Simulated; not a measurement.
```
Ga O
1.0
     3.96081    0.00000    0.00000
     0.00000    3.96081    0.00000
     0.00000    0.00000    6.94407
Ga O
2 8
Direct
  0.00000 0.00000 0.00000
  0.50000 0.50000 0.50000
  0.00000 0.00000 0.71543
  0.50000 0.50000 0.21543
  0.00000 0.50000 0.00000
  0.50000 0.00000 0.50000
  0.50000 0.00000 0.00000
  0.00000 0.50000 0.50000
  0.00000 0.00000 0.28457
  0.50000 0.50000 0.78457
```

Space group I4/mmm; a structure generated by program, which may or may not match a known phase; spin-polarised.

These are results of DFT PBE, scalar-relativistic, plane waves, PAW, not measurements.

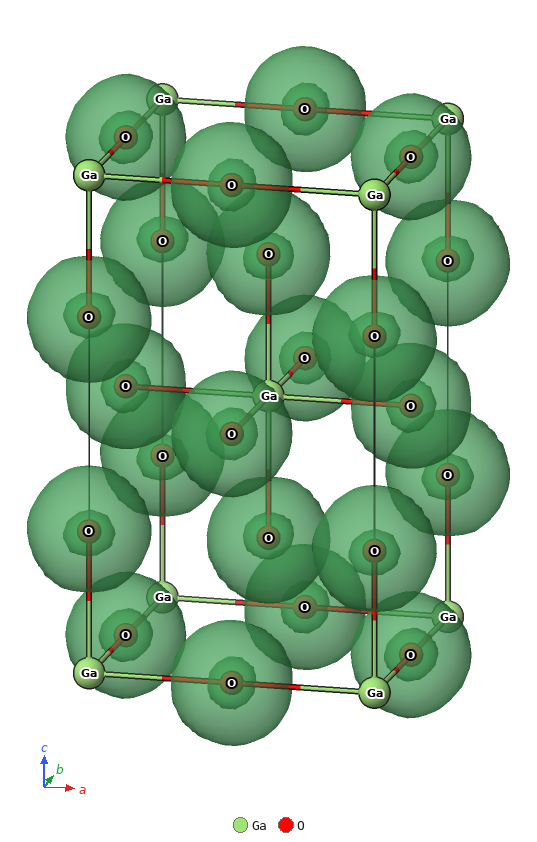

GaO$_{4}$. Isosurface of the ELF at 0.7 (green), seen slightly off an axis. Core shells and regions of very low density are left out. Sticks mark near contacts.

### Describe the localisation domains.

The surface consists of eight regions wrapped around O (the valence shell of each), counted in one cell of 10 atoms. Any copies at cell faces, edges or corners count once.

Values along some short contacts:
Ga–O (1.98 Å): the ELF peaks at about 0.85 in the valence shell of O, 0.6 Å from its nucleus, and is about 0.35 at the midpoint.

Cost: the run behind this (5 atoms in its input, 2 SCF iterations) took 1.7 min on one thread of Arm Neoverse V2, with a peak memory of 0.77 GiB. The command was `dft run input.yaml --threads 1 --pin off --max-ram 2560MiB --backend cpu --events-out ev --progress --plain --runs-dir out`. The host was shared, and the program was a development build.
